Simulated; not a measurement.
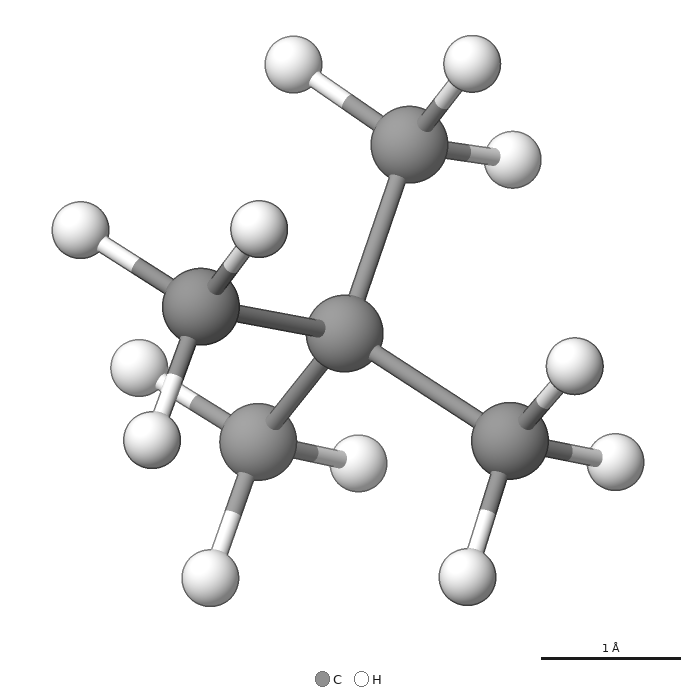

The structure as it stands in the input.

Input:

```yaml
crystal:
  periodic: [false, false, false]
  atoms:
    - {symbol: C, position_ang: [-0.374847, 0.300998, -1.448344]}
    - {symbol: C, position_ang: [0.000006, 0.000005, 0.000011]}
    - {symbol: C, position_ang: [1.416691, 0.497478, 0.272705]}
    - {symbol: C, position_ang: [-0.065371, -1.505630, 0.240086]}
    - {symbol: C, position_ang: [-0.976470, 0.707160, 0.935558]}
    - {symbol: H, position_ang: [-0.335078, 1.375392, -1.649300]}
    - {symbol: H, position_ang: [0.309307, -0.195425, -2.142445]}
    - {symbol: H, position_ang: [-1.388227, -0.044568, -1.671781]}
    - {symbol: H, position_ang: [1.712660, 0.293430, 1.305682]}
    - {symbol: H, position_ang: [1.492462, 1.576256, 0.109120]}
    - {symbol: H, position_ang: [2.138937, 0.006941, -0.386099]}
    - {symbol: H, position_ang: [0.198335, -1.750552, 1.272918]}
    - {symbol: H, position_ang: [0.626638, -2.038774, -0.418062]}
    - {symbol: H, position_ang: [-1.071604, -1.890265, 0.050776]}
    - {symbol: H, position_ang: [-0.730840, 0.508625, 1.982708]}
    - {symbol: H, position_ang: [-2.001946, 0.368791, 0.761785]}
    - {symbol: H, position_ang: [-0.950665, 1.790141, 0.784673]}
basis:
  gaussian: {orbitals: def2-SVP}
hamiltonian: {xc: {name: BLYP}, dispersion: d3bj}
md: {timestep: 1 fs, n_steps: 30, ensemble: nve, temperature: 300, initial_velocities: maxwell_boltzmann, seed: 962}
```

It was started with:

```sh
dft run in.yaml --threads 2 --pin off --events-out ev --progress --plain --max-ram 32768MiB --backend cpu
```

Output (its end):

```
mean field -5373.11381983 eV, -197.4582908515 hartree, gradient 1.6e-5 eV, S^2 0.000000; 1 other end points of the search recorded, 0 dependent functions left out
the calculation of the forces begins
reference -5373.11414829 eV, -197.4583029221 hartree; 21, 21 occupied and 109, 109 virtual orbitals, 1486 factors
md step    30: t =    30.00 fs  T =   113.4 K  F+E_penalty+E_count = -5373.84663222 eV  E_kin = 0.219897 eV  conserved = -5373.62673528 eV  (29 SCF iters, 3 dispersion substeps)
Total energy: -5373.84696068 eV, -197.4852332806 hartree
Atom 0 at    -0.366647     0.258381    -1.470317 Å, force     0.764346     1.849231    -1.577851 eV/Å
Atom 1 at    -0.012506     0.026104    -0.004451 Å, force     0.209474    -0.420201     0.177868 eV/Å
Atom 2 at     1.424580     0.509008     0.272749 Å, force     1.331906     0.086476    -0.126931 eV/Å
Atom 3 at    -0.079630    -1.501353     0.244514 Å, force    -0.483783    -0.386226     0.491397 eV/Å
Atom 4 at    -0.990912     0.708339     0.950891 Å, force    -0.706668     2.147429    -0.177482 eV/Å
Atom 5 at    -0.404132     1.424572    -1.702217 Å, force    -0.240526    -1.856941     0.351991 eV/Å
Atom 6 at     0.511222    -0.100907    -2.145062 Å, force    -1.344861     0.119161     0.711153 eV/Å
Atom 7 at    -1.345365    -0.228245    -1.752149 Å, force     0.607723     0.359581    -0.008229 eV/Å
Atom 8 at     1.866029     0.072308     1.198530 Å, force    -0.354236    -0.004936     0.066753 eV/Å
Atom 9 at     1.578143     1.624359     0.395955 Å, force    -0.376368    -0.606544    -0.411600 eV/Å
Atom 10 at     2.116065     0.125974    -0.542128 Å, force    -0.419208     0.457586     0.408939 eV/Å
Atom 11 at     0.338756    -1.765737     1.258470 Å, force    -0.557996     0.128866    -0.350943 eV/Å
Atom 12 at     0.557792    -2.062736    -0.465841 Å, force    -0.147099    -0.009583    -0.232097 eV/Å
Atom 13 at    -1.172258    -1.830619     0.141488 Å, force     1.116812    -0.012753     0.188725 eV/Å
Atom 14 at    -0.779034     0.405191     1.971578 Å, force     0.294809    -0.074256     0.805666 eV/Å
Atom 15 at    -2.077070     0.437918     0.808123 Å, force     0.564192     0.155030    -0.309043 eV/Å
Atom 16 at    -0.890814     1.892346     0.912239 Å, force    -0.258518    -1.931920    -0.008318 eV/Å
Dipole moment:     0.015672    -0.022699     0.024644 e Å
```

The run converged.

Timing: the run behind this (17 atoms in its input) took 75 s on 2 threads of AMD EPYC 7R13. The host was shared, so the time is rough. The program was a development build.
